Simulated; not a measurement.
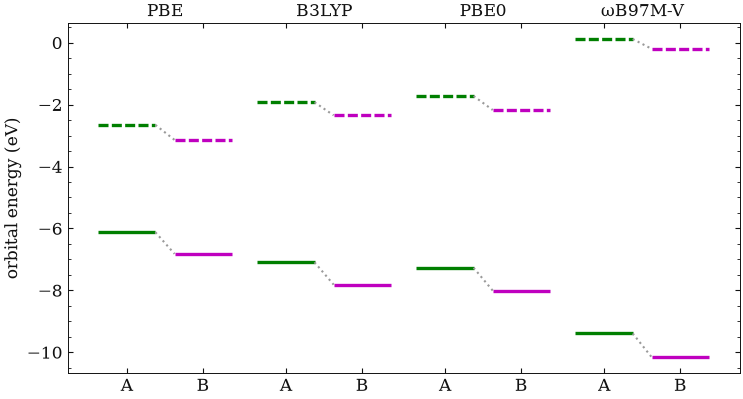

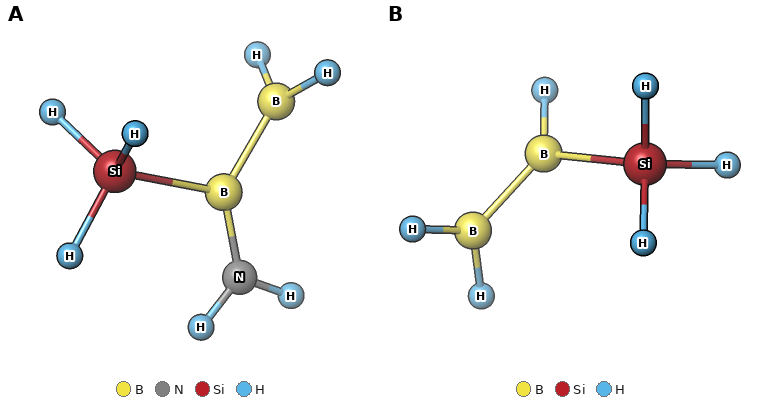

One change: A, B₂SiNH₇ (SMILES BB(N)[SiH3]), becomes B, B₂SiH₆ (SMILES BB[SiH3]). NH₂ on B is replaced by H. HOMO (solid) and LUMO (dashed) computed in def2-TZVPP at PBE0-D4/def2-TZVP geometries, both minima by their frequencies, gas phase. Empty levels above zero depend strongly on the basis.

**What does the change do to HOMO and LUMO?**

PBE: the HOMO falls by 0.70 eV, the LUMO falls by 0.48 eV, and the separation goes from 3.47 to 3.68 eV. B3LYP: the HOMO falls by 0.72 eV, the LUMO falls by 0.42 eV, and the separation goes from 5.17 to 5.47 eV. PBE0: the HOMO falls by 0.74 eV, the LUMO falls by 0.45 eV, and the separation goes from 5.55 to 5.83 eV. ωB97M-V: the HOMO falls by 0.77 eV, the LUMO falls by 0.32 eV, and the separation goes from 9.51 to 9.96 eV.

**Do the functionals agree on the effect?**

They agree on the direction for both levels; the HOMO shift lies between −0.77 and −0.70 eV and the LUMO shift between −0.48 and −0.32 eV, while the separations themselves differ by up to 6.3 eV between functionals.
